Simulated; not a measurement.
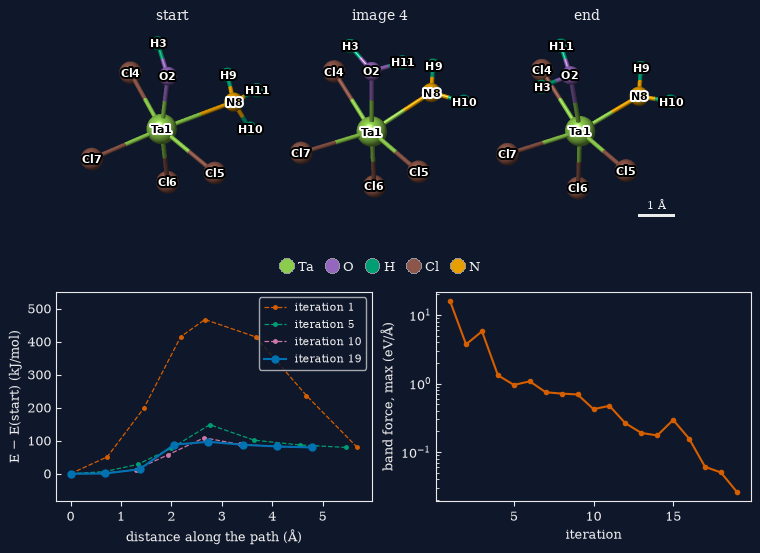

A nudged-elastic-band calculation for TaNH₄OCl₄. Images are numbered from 0 (start) to 7 (end). The plot follows the band through its iterations. The picture is a ball-and-stick view, seen from a free direction.

Theory: RKS PBE/def2-SVP. Settings: 6 movable images; no climbing image; force threshold 0.03 eV/Å; iteration limit 60; starting path through a guess of the saddle point.

> Judge this run.

The run is converged, with reservations. The band converged in 19 iterations. The largest component of the band force went from 16 to 0.026 eV/Å. No image climbed, so unless symmetry puts the highest image on the saddle point, the true maximum along this path can be higher. The first iteration put the highest image at 467.0 kJ/mol. The energy climbs by 96.7 kJ/mol to image 4 and then falls by 17.2 kJ/mol, so the end point sits at +79.5 kJ/mol.

The run took 3 min on 4 threads of Intel(R) Xeon(R) 6975P-C (Granite Rapids) (shared host), peak memory 0.28 GiB.
